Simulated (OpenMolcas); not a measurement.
# Pd²⁺ with 6 ligands (ammonia): CASSCF and CASPT2 levels and susceptibility

Aim: the ligand-field states of Pd²⁺ in this surrounding, its lowest levels with spin-orbit coupling and its magnetic susceptibility.

Program: OpenMolcas 26.06. Level of theory: state-averaged CASSCF and CASPT2, spin-orbit coupling by RASSI with atomic mean-field integrals. These are calculated values, not measurements, unless marked.

## (1) Starting point

```
Species                           : Pd²⁺ (palladium, Z = 46, 44 electrons)
Basis                             : ANO-RCC-VDZP [6s5p3d1f], 217 functions with the ligands
Scalar Hamiltonian                : DKH2, point nucleus
Inactive shells                   : 1s 2s 2p 3s 3p 3d 4s 4p of the metal, and all ligand shells
Active space                      : 8 electrons in 5 orbitals (4d)
Some configurations of this space : 4d⁸
Orbitals                          : optimised for each spin and parity, averaged over all roots
```

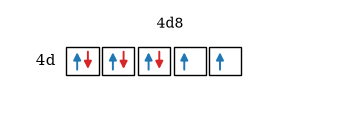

Occupation of the outer shells (arrows by Hund's rule).

Pd²⁺ is taken with 6 ligands (ammonia) in tetragonal octahedron coordination (Ci) at 2.14 Å, the axial distance 2.033 Å. Ligand basis ANO-RCC-VDZP. The distances are assumed, not relaxed.

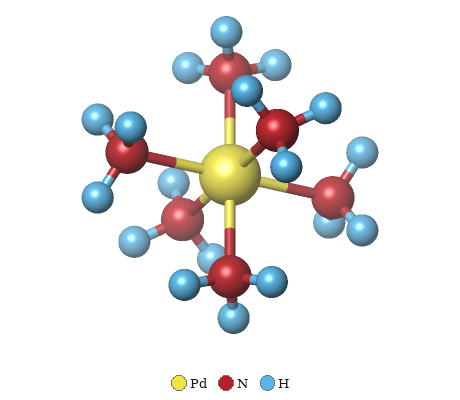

The cluster treated with basis functions (palladium yellow, nitrogen red, hydrogen blue).

```xyz
25

Pd    0.0000    0.0000    0.0000
N     2.1400    0.0000    0.0000
H     2.5221    0.9457    0.0000
H     2.5221   -0.4729    0.8190
H     2.5221   -0.4729   -0.8190
N     0.0000    2.1400    0.0000
H     0.0000    2.5221    0.9457
H     0.8190    2.5221   -0.4729
H    -0.8190    2.5221   -0.4729
N    -2.1400    0.0000    0.0000
H    -2.5221   -0.9457    0.0000
H    -2.5221    0.4729   -0.8190
H    -2.5221    0.4729    0.8190
N     0.0000   -2.1400    0.0000
H     0.0000   -2.5221   -0.9457
H    -0.8190   -2.5221    0.4729
H     0.8190   -2.5221    0.4729
N     0.0000    0.0000    2.0330
H     0.9457    0.0000    2.4151
H    -0.4729    0.8190    2.4151
H    -0.4729   -0.8190    2.4151
N     0.0000    0.0000   -2.0330
H    -0.9457    0.0000   -2.4151
H     0.4729   -0.8190   -2.4151
H     0.4729    0.8190   -2.4151
```

The work runs as a chain of OpenMolcas steps in one folder; each step below is one input file. Labels, J, g values, rates, χT and fits are worked out afterwards by a script from the matrices that RASSI stores.

## (2) GATEWAY and SEWARD: basis and integrals

File a.inp:

```
&GATEWAY
Coord
25

Pd 0.0 0.0 0.0
N 2.140000 0.000000 0.000000
H 2.522099 0.945728 0.000000
H 2.522099 -0.472864 0.819024
H 2.522099 -0.472864 -0.819024
N 0.000000 2.140000 0.000000
H 0.000000 2.522099 0.945728
H 0.819024 2.522099 -0.472864
H -0.819024 2.522099 -0.472864
N -2.140000 0.000000 0.000000
H -2.522099 -0.945728 0.000000
H -2.522099 0.472864 -0.819024
H -2.522099 0.472864 0.819024
N 0.000000 -2.140000 0.000000
H 0.000000 -2.522099 -0.945728
H -0.819024 -2.522099 0.472864
H 0.819024 -2.522099 0.472864
N 0.000000 0.000000 2.033000
H 0.945728 0.000000 2.415099
H -0.472864 0.819024 2.415099
H -0.472864 -0.819024 2.415099
N 0.000000 0.000000 -2.033000
H -0.945728 0.000000 -2.415099
H 0.472864 -0.819024 -2.415099
H 0.472864 0.819024 -2.415099
Basis=Pd.ANO-RCC-VDZP,H.ANO-RCC-VDZP,N.ANO-RCC-VDZP
Group=XYZ
NoMove
AngMom=0.0 0.0 0.0
AMFI
RICD
&SEWARD
```

Launch:

```
> OMP_NUM_THREADS=1 MOLCAS_MEM=2457 MOLCAS_PROJECT=a pymolcas a.inp > a.log
```

What it wrote:

```text
Basis set label: PD.ANO-RCC...6S5P3D1F.

      Electronic valence basis set:
      ------------------
      Associated Effective Charge  46.000000 au
      Associated Actual Charge     46.000000 au
      Nuclear Model: Point charge

      Shell  nPrim  nBasis  Cartesian Spherical Contaminant
         s      21       6        X
         p      18       5        X
         d      13       3                 X
         f       6       1                 X
                  Relativistic Douglas-Kroll-Hess integrals:
                    - DKH order of Hamiltonian: 2
                    - DKH order of Properties : 0
                  Atomic mean-field integrals
```

## (3) CASSCF: triplets of even parity, 10 roots

File a.inp:

```
&RASSCF
FileOrb=start.orb
Symmetry=1
Spin=3
nActEl=8 0 0
Inactive=24 24
Ras2=5 0
CIRoot=10 10 1
SDav=10
CIMx=300
Iter=150 100
PrWF=0.3
OrbListing=Nothing
MaxOrb=0
LevShft=1.0
>>> COPY $Project.JobIph JOB001
```

start.orb holds start orbitals that the driver prepared beforehand, or those of the step before.

What it wrote, cut to the lines that bear on the results:

```text
[...]
      Number of active orbitals                  5
[...]
      Spin quantum number                      1.0
[...]
      Active orbitals                            5   0
[...]
      Number of CSFs                            10
      Number of root(s) required                10
[...]
      Convergence after 13 iterations
[...]
      Natural orbitals and occupation numbers for root  1
      sym 1:   1.000000   2.000000   1.000000   2.000000   2.000000
      Natural orbitals and occupation numbers for root  2
      sym 1:   1.999785   1.999785   1.000215   2.000000   1.000215
      Natural orbitals and occupation numbers for root  3
      sym 1:   2.000000   1.630620   1.630620   1.369380   1.369380
::    RASSCF root number  1 Total energy:  -5378.93793204
::    RASSCF root number  2 Total energy:  -5378.83274229
::    RASSCF root number  3 Total energy:  -5378.81908518
[...]
::    RASSCF root number  7 Total energy:  -5378.77288920
::    RASSCF root number  8 Total energy:  -5378.68822188
::    RASSCF root number  9 Total energy:  -5378.68749097
::    RASSCF root number 10 Total energy:  -5378.68652993
```

## (4) Reference wave functions, singlets of even parity, 15 roots

File a.inp:

```
&RASSCF
FileOrb=start.orb
Symmetry=1
Spin=1
nActEl=8 0 0
Inactive=24 24
Ras2=5 0
CIRoot=15 15 1
SDav=15
CIMx=300
Iter=150 100
PrWF=0.3
OrbListing=Nothing
MaxOrb=0
LevShft=1.0
>>> COPY $Project.JobIph JOB002
```

What it wrote, cut to the lines that bear on the results:

```text
[...]
      Number of active orbitals                  5
[...]
      Spin quantum number                      0.0
[...]
      Active orbitals                            5   0
[...]
      Number of CSFs                            15
      Number of root(s) required                15
[...]
      Convergence after 10 iterations
[...]
      Natural orbitals and occupation numbers for root  1
      sym 1:   1.990533   1.999745   1.688216   1.999744   0.321762
      Natural orbitals and occupation numbers for root  2
      sym 1:   2.000000   1.997850   1.002164   1.997849   1.002137
      Natural orbitals and occupation numbers for root  3
      sym 1:   1.987555   1.977223   0.350896   1.977456   1.706870
::    RASSCF root number  1 Total energy:  -5378.89263602
::    RASSCF root number  2 Total energy:  -5378.88110774
::    RASSCF root number  3 Total energy:  -5378.82715971
[...]
::    RASSCF root number 12 Total energy:  -5378.63642149
::    RASSCF root number 13 Total energy:  -5378.63579644
::    RASSCF root number 14 Total energy:  -5378.63537245
::    RASSCF root number 15 Total energy:  -5378.54604249
```

## (5) RASSI: spin-orbit coupling between the states

File a.inp:

```
&RASSI
NrOfJobIphs=2 10 15
1 2 3 4 5 6 7 8 9 10
1 2 3 4 5 6 7 8 9 10 11 12 13 14 15
IphNames
JOB001
JOB002
EJob
SpinOrbit
DIPRint=1.0
SOCoupling=1000.0
Subsets=2
Property=9
'ANGMOM' 1 'ANGMOM' 2 'ANGMOM' 3 'MLTPL  1' 1 'MLTPL  1' 2 'MLTPL  1' 3
'AMFI' 1 'AMFI' 2 'AMFI' 3
SOProperty=3
'ANGMOM' 1 'ANGMOM' 2 'ANGMOM' 3
```

Launch:

```
> OMP_NUM_THREADS=1 MOLCAS_MEM=2457 MOLCAS_PROJECT=a pymolcas a.inp > a.log
```

What it wrote, cut to the lines that bear on the results:

```text
SPIN-FREE ENERGIES:
  (Shifted by EMIN (a.u.) =      -5378.9379320362)
 SF State       Relative EMIN(au)   Rel lowest level(eV)    D:o, cm**(-1)
     1             0.0000000000        0.0000000000              0.0000
    11             0.0452960141        1.2325673363           9941.3260
    12             0.0568242990        1.5462679483          12471.4921
     2             0.1051897420        2.8623586994          23086.4799
    13             0.1107723240        3.0142684940          24311.7150
     3             0.1188468528        3.2339876169          26083.8692
     4             0.1188672275        3.2345420392          26088.3409
     5             0.1518466087        4.1319567203          33326.4785
     6             0.1519176686        4.1338903580          33342.0743
    14             0.1607889741        4.3752908785          35289.1008
[...]
Eigenvalues of complex Hamiltonian:
   -----------------------------------
  (Shifted by EMIN (a.u.) =      -5378.9379320362)
 SO State       Relative EMIN(au)   Rel lowest level(eV)    D:o, cm**(-1)
     1            -0.0009780964        0.0000000000              0.0000
     2            -0.0009775210        0.0000156580              0.1263
     3            -0.0009488678        0.0007953506              6.4149
     4             0.0438643971        1.2202264121           9841.7897
     5             0.0551387224        1.5270164323          12316.2181
     6             0.1038979432        2.8538224233          23017.6301
     7             0.1041740552        2.8613358132          23078.2297
     8             0.1041824717        2.8615648385          23080.0769
     9             0.1087729044        2.9864768754          24087.5605
    10             0.1175985242        3.2266342234          26024.5601
    11             0.1186706058        3.2558070508          26259.8548
[...]
```

Time for these steps: 39 s (1 thread of Arm Neoverse V2, shared host).

Spin-free states:

```
  state  degeneracy  E (cm-1)
triplet           1         0
singlet           1      9941
singlet           1     12471
triplet           1     23086
singlet           1     24312
triplet           1     26084
triplet           1     26088
triplet           1     33326
triplet           1     33342
singlet           1     35289
triplet           1     36223
singlet           1     36665
singlet           1     36730
singlet           1     41486
singlet           1     41541
singlet           1     43572
triplet           1     54805
triplet           1     54965
triplet           1     55176
singlet           1     65954
singlet           1     66039
singlet           1     66174
singlet           1     66311
singlet           1     66404
```

With spin-orbit coupling:

```json
{"E (cm-1)": "0.0", "Degeneracy": "1", "2S+1": "3"}
{"E (cm-1)": "0.1", "Degeneracy": "1", "2S+1": "3"}
{"E (cm-1)": "6.4", "Degeneracy": "1", "2S+1": "3"}
{"E (cm-1)": "9842", "Degeneracy": "1", "2S+1": "1"}
{"E (cm-1)": "12316", "Degeneracy": "1", "2S+1": "1"}
{"E (cm-1)": "23018", "Degeneracy": "1", "2S+1": "3"}
{"E (cm-1)": "23078", "Degeneracy": "1", "2S+1": "3"}
{"E (cm-1)": "23080", "Degeneracy": "1", "2S+1": "3"}
{"E (cm-1)": "24088", "Degeneracy": "1", "2S+1": "1"}
{"E (cm-1)": "26025", "Degeneracy": "1", "2S+1": "3"}
{"E (cm-1)": "26260", "Degeneracy": "1", "2S+1": "3"}
{"E (cm-1)": "26264", "Degeneracy": "1", "2S+1": "3"}
{"E (cm-1)": "26301", "Degeneracy": "1", "2S+1": "3"}
{"E (cm-1)": "26309", "Degeneracy": "1", "2S+1": "3"}
{"E (cm-1)": "26336", "Degeneracy": "1", "2S+1": "3"}
{"E (cm-1)": "32982", "Degeneracy": "1", "2S+1": "3"}
{"E (cm-1)": "33164", "Degeneracy": "1", "2S+1": "3"}
{"E (cm-1)": "33457", "Degeneracy": "1", "2S+1": "3"}
{"E (cm-1)": "33471", "Degeneracy": "1", "2S+1": "3"}
{"E (cm-1)": "34086", "Degeneracy": "1", "2S+1": "3"}
{"E (cm-1)": "34299", "Degeneracy": "1", "2S+1": "3"}
{"E (cm-1)": "35504", "Degeneracy": "1", "2S+1": "1"}
{"E (cm-1)": "36405", "Degeneracy": "1", "2S+1": "3"}
{"E (cm-1)": "36408", "Degeneracy": "1", "2S+1": "3"}
```

The table of states holds 24 of 25 computed; the rest, higher up, is left out.

Powder χT (cm³ K/mol): 0.84 at 2 K, 1.04 at 5 K, 1.13 at 10 K, 1.16 at 20 K, 1.17 at 50 K, 1.17 at 100 K, 1.18 at 150 K, 1.18 at 200 K, 1.18 at 250 K, 1.18 at 300 K.

The orbitals of the open shell are 77 to 96 % metal; the Mulliken charge of the metal is +0.50 e.

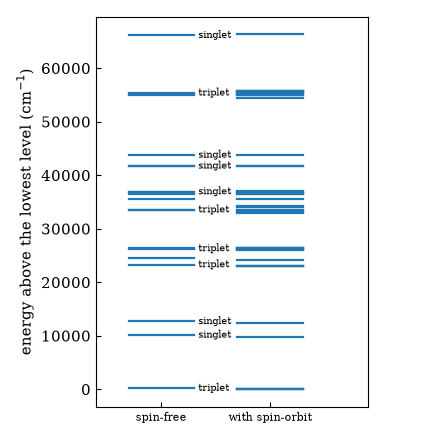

The states in the field without (left) and with (right) spin-orbit coupling.

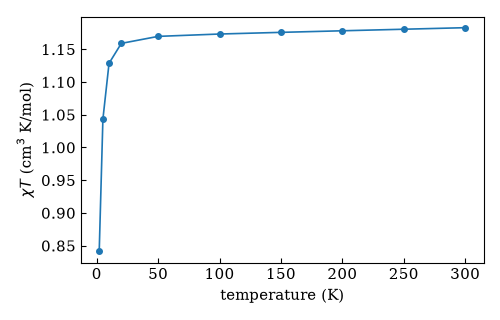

χT against temperature.

## (6) CASPT2: IPEA 0.25, imaginary shift 0.1 (closed shells correlated: 4s 4p of the metal, with ligand shells; the Frozen line counts the rest)

File a.inp:

```
>>> COPY JOB001 $Project.JobIph
&CASPT2
Multistate=10 1 2 3 4 5 6 7 8 9 10
NoMult
Frozen=11 9
IPEA=0.25
Imaginary=0.1
MaxIter=60
WThr=0.0 0.3 0.05
PrWF=0.5
NoMix
>>> COPY JOB002 $Project.JobIph
&CASPT2
Multistate=15 1 2 3 4 5 6 7 8 9 10 11 12 13 14 15
NoMult
Frozen=11 9
IPEA=0.25
Imaginary=0.1
MaxIter=60
WThr=0.0 0.3 0.05
PrWF=0.5
NoMix
```

What it wrote:

```text
Orbital specifications:
      -----------------------

      Symmetry species                           1   2
                                                ag  au
      Frozen orbitals                           11   9
      Inactive orbitals                         13  15
      Active orbitals                            5   0
      Secondary orbitals                        79  85
      Deleted orbitals                           0   0
      Number of basis functions                108 109
Type of calculation                        SS-CASPT2
      Fock operator                              state-specific
      IPEA shift                                 0.25
      Real shift                                 0.00
      Imaginary shift                            0.10
      The input orbitals will be transformed to quasi-canonical
Reference energy:       -5378.9379320362
      E2 (Non-variational):      -1.7058817876
      Shift correction:          -0.0015670148
      E2 (Variational):          -1.7074488024
      Total energy:           -5380.6453808386
      Residual norm:              0.0000009768
      Reference weight:           0.67738
      Contributions to the CASPT2 correlation energy
      Active & Virtual Only:         -0.1747116253
      One Inactive Excited:          -0.2805634952
      Two Inactive Excited:          -1.2506066672
Reference energy:       -5378.8327422942
      E2 (Non-variational):      -1.6825454149
      Shift correction:          -0.0014920090
      E2 (Variational):          -1.6840374239
      Total energy:           -5380.5167797181
      Residual norm:              0.0000007620
      Reference weight:           0.68296
      Contributions to the CASPT2 correlation energy
      Active & Virtual Only:         -0.1680555804
      One Inactive Excited:          -0.2799568511
      Two Inactive Excited:          -1.2345329834
::    CASPT2 Root  1     Total energy:  -5380.64538084
::    CASPT2 Root  2     Total energy:  -5380.51677972
::    CASPT2 Root  3     Total energy:  -5380.50801658
::    CASPT2 Root  4     Total energy:  -5380.50793763
::    CASPT2 Root  5     Total energy:  -5380.47881604
::    CASPT2 Root  6     Total energy:  -5380.47865848
::    CASPT2 Root  7     Total energy:  -5380.46249241
::    CASPT2 Root  8     Total energy:  -5380.35737251
::    CASPT2 Root  9     Total energy:  -5380.35631975
::    CASPT2 Root 10     Total energy:  -5380.35620570
Orbital specifications:
      -----------------------

      Symmetry species                           1   2
                                                ag  au
      Frozen orbitals                           11   9
      Inactive orbitals                         13  15
      Active orbitals                            5   0
      Secondary orbitals                        79  85
      Deleted orbitals                           0   0
      Number of basis functions                108 109
Type of calculation                        SS-CASPT2
      Fock operator                              state-specific
      IPEA shift                                 0.25
      Real shift                                 0.00
      Imaginary shift                            0.10
      The input orbitals will be transformed to quasi-canonical
Reference energy:       -5378.8926360221
      E2 (Non-variational):      -1.7210050000
      Shift correction:          -0.0016059345
      E2 (Variational):          -1.7226109346
      Total energy:           -5380.6152469566
      Residual norm:              0.0000007510
      Reference weight:           0.67461
      Contributions to the CASPT2 correlation energy
      Active & Virtual Only:         -0.1763282179
      One Inactive Excited:          -0.2893953272
      Two Inactive Excited:          -1.2552814549
Reference energy:       -5378.8811077372
      E2 (Non-variational):      -1.7259940885
      Shift correction:          -0.0016701965
      E2 (Variational):          -1.7276642850
      Total energy:           -5380.6087720222
      Residual norm:              0.0000006587
      Reference weight:           0.67214
      Contributions to the CASPT2 correlation energy
      Active & Virtual Only:         -0.1762041114
      One Inactive Excited:          -0.2940165857
      Two Inactive Excited:          -1.2557733914
::    CASPT2 Root  1     Total energy:  -5380.61524696
::    CASPT2 Root  2     Total energy:  -5380.60877202
::    CASPT2 Root  3     Total energy:  -5380.55352603
::    CASPT2 Root  4     Total energy:  -5380.47506959
::    CASPT2 Root  5     Total energy:  -5380.47132005
::    CASPT2 Root  6     Total energy:  -5380.47075953
::    CASPT2 Root  7     Total energy:  -5380.44946337
::    CASPT2 Root  8     Total energy:  -5380.44899243
::    CASPT2 Root  9     Total energy:  -5380.43828158
::    CASPT2 Root 10     Total energy:  -5380.31121269
::    CASPT2 Root 11     Total energy:  -5380.31103471
::    CASPT2 Root 12     Total energy:  -5380.31027346
::    CASPT2 Root 13     Total energy:  -5380.30972319
::    CASPT2 Root 14     Total energy:  -5380.30940732
::    CASPT2 Root 15     Total energy:  -5380.24376517
```

This run: 3.4 min of run time, 1 thread of Arm Neoverse V2, shared host.

SS-CASPT2: lowest energy less the reference's lowest, -1.7074 hartree; reference weights 0.672 to 0.686.

States without spin-orbit coupling:

| state | degeneracy | E (cm-1) |
| --- | --- | --- |
| triplet | 1 | 0 |
| singlet | 1 | 6614 |
| singlet | 1 | 8035 |
| singlet | 1 | 20160 |
| triplet | 1 | 28225 |
| triplet | 1 | 30148 |
| triplet | 1 | 30165 |
| triplet | 1 | 36557 |
| triplet | 1 | 36591 |
| singlet | 1 | 37379 |
| singlet | 1 | 38202 |
| singlet | 1 | 38325 |
| triplet | 1 | 40139 |
| singlet | 1 | 42999 |
| singlet | 1 | 43102 |
| singlet | 1 | 45453 |
| triplet | 1 | 63211 |
| triplet | 1 | 63442 |
| triplet | 1 | 63467 |
| singlet | 1 | 73341 |
| singlet | 1 | 73380 |
| singlet | 1 | 73548 |
| singlet | 1 | 73668 |
| singlet | 1 | 73738 |

With spin-orbit coupling:

```csv
E (cm-1),Degeneracy,2S+1
0,1,3
0,1,3
2,1,3
6570,1,1
7980,1,1
20100,1,1
27920,1,3
28090,1,3
28090,1,3
30030,1,3
30230,1,3
30290,1,3
30390,1,3
30400,1,3
30490,1,3
36210,1,3
36330,1,3
36610,1,3
36650,1,3
37210,1,3
37510,1,3
37740,1,1
38550,1,1
38660,1,1
```

Powder χT (cm³ K/mol): 1.06 at 2 K, 1.13 at 5 K, 1.14 at 10 K, 1.14 at 20 K, 1.15 at 50 K, 1.15 at 100 K, 1.15 at 150 K, 1.15 at 200 K, 1.15 at 250 K, 1.16 at 300 K.

(Part 1 of 2 ends here.)
